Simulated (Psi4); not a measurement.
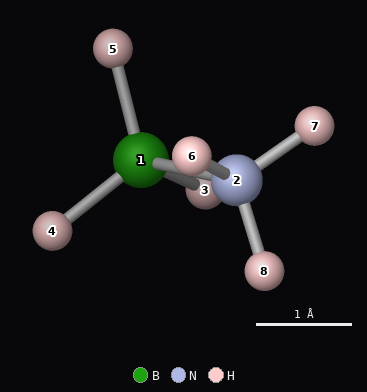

*The structure (ball-and-stick view, seen at a tilt; atoms are numbered from 1 in the order of the input).*

## Run report: BNH₆, frequency calculation

BNH₆, computed with HF/6-311G**, RHF (Psi4 1.11).

The geometry was optimised with hf/6-311G** (4 decimals).

## The input (run_ase.py)
```python
import numpy as np
from ase.calculators.psi4 import Psi4
from ase.io import read
from ase.vibrations import Vibrations

atoms = read('bh6n.sdf')
calc = Psi4(atoms=atoms, method='scf', basis='6-311G**', memory='1600MB', num_threads=1, charge=0, multiplicity=1, label='calc')
atoms.calc = calc

vib = Vibrations(atoms, delta=0.005)
vib.run()
vib.summary()
```

## File bh6n.sdf
```

     RDKit          3D

  8  7  0  0  0  0  0  0  0  0999 V2000
   -0.2065    0.2663   -0.7503 B   0  0  0  0  0  0  0  0  0  0  0  0
    0.2173   -0.2786    0.7791 N   0  0  0  0  0  0  0  0  0  0  0  0
   -0.0926   -0.7055   -1.4623 H   0  0  0  0  0  0  0  0  0  0  0  0
   -1.3462    0.6547   -0.6332 H   0  0  0  0  0  0  0  0  0  0  0  0
    0.5901    1.1459   -0.9907 H   0  0  0  0  0  0  0  0  0  0  0  0
    0.1720    0.4695    1.4447 H   0  0  0  0  0  0  0  0  0  0  0  0
    1.1525   -0.6398    0.7772 H   0  0  0  0  0  0  0  0  0  0  0  0
   -0.4003   -1.0071    1.0841 H   0  0  0  0  0  0  0  0  0  0  0  0
  2  1  1  0
  3  1  1  0
  4  1  1  0
  5  1  1  0
  6  2  1  0
  7  2  1  0
  8  2  1  0
M  CHG  2   1  -1   2   1
M  END
$$$$
```

Hardware: 1 thread of Intel Xeon @ 2.90GHz (Ice Lake), 64 GiB of memory available, shared host.

Launched with:
```bash
python run_ase.py
```

## What the program printed
```
gradient() will perform analytic gradient computation.

   => Loading Basis Set <=

    Name: 6-311G**
    Role: ORBITAL
    Keyword: BASIS

         ---------------------------------------------------------
                                   SCF
                              RHF Reference
                        1 Threads,   1525 MiB Core
         ---------------------------------------------------------

  ==> Geometry <==

    Molecular point group: c1
    Full point group: C1

    Geometry (in Angstrom), charge = 0, multiplicity = 1:

       Center              X                  Y                   Z               Mass
    ------------   -----------------  -----------------  -----------------  -----------------
         B           -0.233723292527     0.300184260073    -0.842899301190    11.009305360000
         N            0.190076707473    -0.244715739927     0.686500698810    14.003074004430
         H           -0.119823292527    -0.671615739927    -1.554899301190     1.007825032230
         H           -1.373423292527     0.688584260073    -0.725799301190     1.007825032230
         H            0.562876707473     1.179784260073    -1.083299301190     1.007825032230
         H            0.144776707473     0.503384260073     1.352100698810     1.007825032230
         H            1.125276707473    -0.605915739927     0.684600698810     1.007825032230
         H           -0.427523292527    -0.973215739927     0.996500698810     1.007825032230

  Running in c1 symmetry.

  Rotational constants: A =      2.47699  B =      0.58031  C =      0.58013 [cm^-1]
  Rotational constants: A =  74258.38244  B =  17397.28585  C =  17391.91657 [MHz]
  Nuclear repulsion =   40.543602748146618

  Charge       = 0
  Multiplicity = 1
  Electrons    = 18
  Nalpha       = 9
  Nbeta        = 9

  ==> Algorithm <==

  SCF Algorithm Type is DF.
  DIIS enabled.
  MOM disabled.
  Fractional occupation disabled.
  Guess Type is SAD.
  Energy threshold   = 1.00e-08
  Density threshold  = 1.00e-08
  Integral threshold = 1.00e-12

  ==> Primary Basis <==

  Basis Set: 6-311G**
    Blend: 6-311G**
    Number of shells: 40
    Number of basis functions: 72
    Number of Cartesian functions: 74
    Spherical Harmonics?: true
    Max angular momentum: 2

   => Loading Basis Set <=

    Name: (6-311G** AUX)
    Role: JKFIT
    Keyword: DF_BASIS_SCF

  ==> Integral Setup <==

  DFHelper Memory: AOs need 0.015 GiB; user supplied 1.118 GiB.
  SCF_SUBTYPE=INCORE selected. In-core MEM_DF algorithm will be used.
  Using in-core AOs.

  ==> MemDFJK: Density-Fitted J/K Matrices <==

    J tasked:                   Yes
    K tasked:                   Yes
    wK tasked:                   No
    Memory [MiB]:              1144
    Algorithm:                 Core
    Schwarz Cutoff:           1E-12
    Mask sparsity (%):       0.0000
    Fitting Condition:        1E-10

   => Auxiliary Basis Set <=

  Basis Set: (6-311G** AUX)
    Blend: CC-PVTZ-JKFIT
    Number of shells: 110
    Number of basis functions: 338
    Number of Cartesian functions: 402
    Spherical Harmonics?: true
    Max angular momentum: 4

  Minimum eigenvalue in the overlap matrix is 5.4281111290E-03.
  Reciprocal condition number of the overlap matrix is 8.2426687728E-04.
    Using symmetric orthogonalization.

  ==> Pre-Iterations <==

  SCF Guess: Superposition of Atomic Densities via on-the-fly atomic UHF (no occupation information).

   -------------------------
    Irrep   Nso     Nmo
   -------------------------
     A         72      72
   -------------------------
    Total      72      72
   -------------------------

  ==> Iterations <==

                           Total Energy        Delta E     RMS |[F,P]|

   @DF-RHF iter SAD:   -82.00218228206381   -8.20022e+01   0.00000e+00
   @DF-RHF iter   1:   -82.55632184461889   -5.54140e-01   5.15092e-03 DIIS/ADIIS
   @DF-RHF iter   2:   -82.63288000923505   -7.65582e-02   1.99329e-03 DIIS/ADIIS
   @DF-RHF iter   3:   -82.64272824325032   -9.84823e-03   5.00890e-04 DIIS/ADIIS
   @DF-RHF iter   4:   -82.64380023962941   -1.07200e-03   1.52582e-04 DIIS/ADIIS
   @DF-RHF iter   5:   -82.64388036444535   -8.01248e-05   2.81716e-05 DIIS
   @DF-RHF iter   6:   -82.64388561349564   -5.24905e-06   5.09543e-06 DIIS
   @DF-RHF iter   7:   -82.64388576821031   -1.54715e-07   9.78977e-07 DIIS
   @DF-RHF iter   8:   -82.64388577435659   -6.14628e-09   1.85899e-07 DIIS
   @DF-RHF iter   9:   -82.64388577459535   -2.38757e-10   2.85677e-08 DIIS
   @DF-RHF iter  10:   -82.64388577460025   -4.90274e-12   4.32565e-09 DIIS
  Energy and wave function converged.

  ==> Post-Iterations <==

    Orbital Energies [Eh]
    ---------------------

    Doubly Occupied:

       1A    -15.635480     2A     -7.528445     3A     -1.251848
       4A     -0.730830     5A     -0.729898     6A     -0.707564
       7A     -0.509485     8A     -0.415143     9A     -0.414860

    Virtual:

      10A      0.113969    11A      0.187108    12A      0.187405
      13A      0.238702    14A      0.273385    15A      0.273476
      16A      0.282692    17A      0.395575    18A      0.395804
      19A      0.472935    20A      0.473365    21A      0.479268
      22A      0.620185    23A      0.723277    24A      0.752199
      25A      0.752567    26A      0.812485    27A      0.866372
      28A      0.872953    29A      0.873119    30A      1.052116
      31A      1.054605    32A      1.311500    33A      1.356631
      34A      1.357166    35A      1.466727    36A      1.468714
      37A      1.478082    38A      1.691166    39A      1.723847
      40A      1.880382    41A      1.880915    42A      1.961477
      43A      1.965480    44A      1.966481    45A      2.061645
      46A      2.062541    47A      2.122775    48A      2.365536
      49A      2.366897    50A      2.427885    51A      2.438612
      52A      2.440426    53A      2.466655    54A      2.643965
      55A      2.646609    56A      2.693018    57A      2.860432
      58A      2.860985    59A      2.982911    60A      2.998602
      61A      2.998944    62A      3.061355    63A      3.063585
      64A      3.202159    65A      3.273287    66A      3.468957
      67A      3.471421    68A      4.763731    69A      5.199916
      70A      5.204753    71A     15.497425    72A     36.980572

    Final Occupation by Irrep:
              A
    DOCC [     9 ]
    NA   [     9 ]
    NB   [     9 ]

  @DF-RHF Final Energy:   -82.64388577460025

   => Energetics <=

    Nuclear Repulsion Energy =             40.5436027481466184
    One-Electron Energy =                -190.5278694043968812
    Two-Electron Energy =                  67.3403808816500202
    Total Energy =                        -82.6438857746002498

Computation Completed

Properties will be evaluated at   0.000000,   0.000000,   0.000000 [a0]

Properties computed using the SCF density matrix

 Multipole Moments:

 ------------------------------------------------------------------------------------
     Multipole            Electronic (a.u.)      Nuclear  (a.u.)        Total (a.u.)
 ------------------------------------------------------------------------------------

 L = 1.  Multiply by 2.5417464519 to convert [e a0] to [Debye]
 Dipole X            :          0.4073929            0.1399923            0.5473852
 Dipole Y            :         -0.5292853           -0.1721225           -0.7014078
 Dipole Z            :          1.4845920            0.4917305            1.9763225
 Magnitude           :                                                    2.1673611

 ------------------------------------------------------------------------------------

	total time  =          0 seconds =       0.00 minutes

         ------------------------------------------------------------
                                   SCF GRAD
         ------------------------------------------------------------

  ==> Geometry <==

    Molecular point group: c1
    Full point group: C1

    Geometry (in Angstrom), charge = 0, multiplicity = 1:

       Center              X                  Y                   Z               Mass
    ------------   -----------------  -----------------  -----------------  -----------------
         B           -0.233723292527     0.300184260073    -0.842899301190    11.009305360000
         N            0.190076707473    -0.244715739927     0.686500698810    14.003074004430
         H           -0.119823292527    -0.671615739927    -1.554899301190     1.007825032230
         H           -1.373423292527     0.688584260073    -0.725799301190     1.007825032230
         H            0.562876707473     1.179784260073    -1.083299301190     1.007825032230
         H            0.144776707473     0.503384260073     1.352100698810     1.007825032230
         H            1.125276707473    -0.605915739927     0.684600698810     1.007825032230
         H           -0.427523292527    -0.973215739927     0.996500698810     1.007825032230

  Nuclear repulsion =   40.543602748146618

  ==> Basis Set <==

  Basis Set: 6-311G**
    Blend: 6-311G**
    Number of shells: 40
    Number of basis functions: 72
    Number of Cartesian functions: 74
    Spherical Harmonics?: true
    Max angular momentum: 2

  ==> DFJKGrad: Density-Fitted SCF Gradients <==

    Gradient:                    1
    J tasked:                  Yes
    K tasked:                  Yes
    wK tasked:                  No
    Integrals threads:           1
    Memory [MiB]:             1144
    Schwarz Cutoff:          1E-12
    Fitting Condition:       1E-10

   => Auxiliary Basis Set <=

  Basis Set: (6-311G** AUX)
    Blend: CC-PVTZ-JKFIT
    Number of shells: 110
    Number of basis functions: 338
    Number of Cartesian functions: 402
    Spherical Harmonics?: true
    Max angular momentum: 4

  -Total Gradient:
     Atom            X                  Y                   Z
    ------   -----------------  -----------------  -----------------
       1       -0.000022551027     0.000296863487     0.000176597966
       2        0.000856125809     0.000689576872    -0.000763084394
       3        0.000006501609    -0.000048321850     0.000139141048
       4        0.000062372900    -0.000210108719    -0.000051812924
       5        0.000212429372     0.000194415582    -0.000002713051
       6       -0.000225141420    -0.000052082542    -0.000143275255
       7        0.000156446242     0.000034088398    -0.000314710511
       8       -0.001046183486    -0.000904431228     0.000959857122

	total time  =          0 seconds =       0.00 minutes
```

## Standard output
```
---------------------
  #    meV     cm^-1
---------------------
  0    2.6i     20.8i
  1    0.5i      3.7i
  2    0.0i      0.0i
  3    0.0       0.0
  4    0.0       0.1
  5    4.5      35.9
  6   34.7     280.1
  7   76.7     618.8
  8   85.3     688.4
  9   85.5     689.7
 10  140.2    1131.1
 11  140.4    1132.1
 12  158.0    1274.7
 13  158.2    1276.0
 14  158.3    1276.4
 15  179.5    1447.4
 16  223.0    1798.8
 17  223.1    1799.3
 18  309.4    2495.3
 19  313.5    2528.7
 20  314.0    2532.6
 21  456.9    3685.2
 22  470.8    3796.9
 23  470.9    3798.2
---------------------
Zero-point energy: 2.001 eV
```

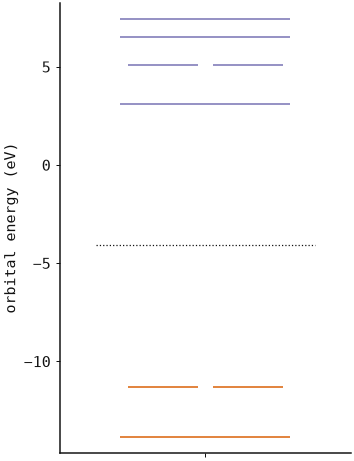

*Orbital energies near the frontier; the dotted line parts filled from empty levels, and levels within 0.02 eV of each other stand side by side.*

Highest filled −11.29 eV, lowest empty 3.10 eV, 14.39 eV apart.

## Key numbers

```json
{"quantity": "outcome", "value": "converged"}
{"quantity": "total energy", "value": "−82.643891 hartree"}
{"quantity": "basis functions", "value": "72"}
{"quantity": "HOMO", "value": "−11.29 eV"}
{"quantity": "LUMO", "value": "3.10 eV"}
{"quantity": "dipole moment", "value": "5.50 D"}
{"quantity": "wall time", "value": "34 s"}
{"quantity": "peak memory", "value": "0.29 GiB"}
```
